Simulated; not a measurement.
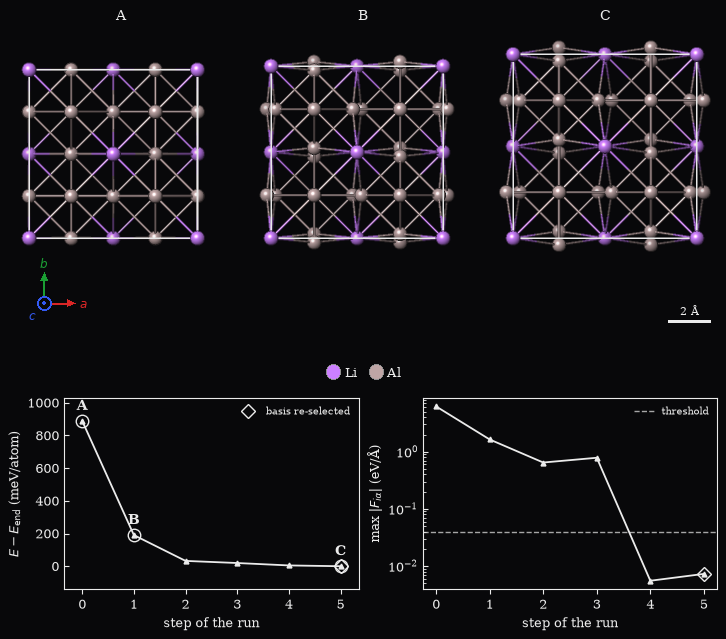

Frames of a relaxation of a crystal of LiAl₇ (a generated structure, set up in F-43m) (coarse preliminary run), marked on the history of the run. The picture is a ball-and-stick view of the conventional cell (4 times the calculation's cell), seen along the c axis. Lengths and directions refer to the drawn axes.

Level of theory: DFT PBE, scalar-relativistic, plane waves, PAW. Settings: plane-wave cutoff 420 eV; k-point mesh 4 × 4 × 4; occupations gaussian; smearing width 0.1 eV; no spin polarisation; cell and atoms relaxed; force threshold 0.04 eV/Å; at most 70 steps.

**What happens along the run?**

The largest moves relative to the cell, 0.32 Å, are those of Al atoms. Li stays in place. Cell: a = b = c 8.197 → 8.944 Å (+9.1 %). Volume +29.9 %. Near-neighbour distances that change, for instance: Al–Al 2.057 → 2.567 Å, Al–Li 2.898 → 3.180 Å, Al–Al 2.887 → 2.694 Å. The space group stays F-43m (No. 216). After 4 accepted moves (5 points after the start) the energy has fallen by 889 meV per atom. Largest force component: 6.2 eV/Å at the start, 0.0073 eV/Å at the end. The pressure goes from 25.10 to 0.24 GPa. The SCF was repeated once at an unchanged geometry on a basis and grid sized afresh for the cell, which shifted the energy by 4.9 meV per atom at most. Energy changes below include the shifts from bases selected anew. From step 0 to 1: Al atoms move most (0.20 Å), volume +6.6 %, energy −698 meV per atom. From step 1 to 5: Al atoms move most (0.11 Å), volume +21.9 %, energy −190 meV per atom.

The PBE cell relaxation behind this (8 atoms in its input) took 13 s of wall time on one thread of Arm Neoverse V2, with a peak memory of 0.35 GiB. Launch command: `dft run input.yaml --threads 1 --pin off --max-ram 2048MiB --backend cpu --events-out ev --progress --plain --runs-dir out`. The host was shared, and the program was a development build.
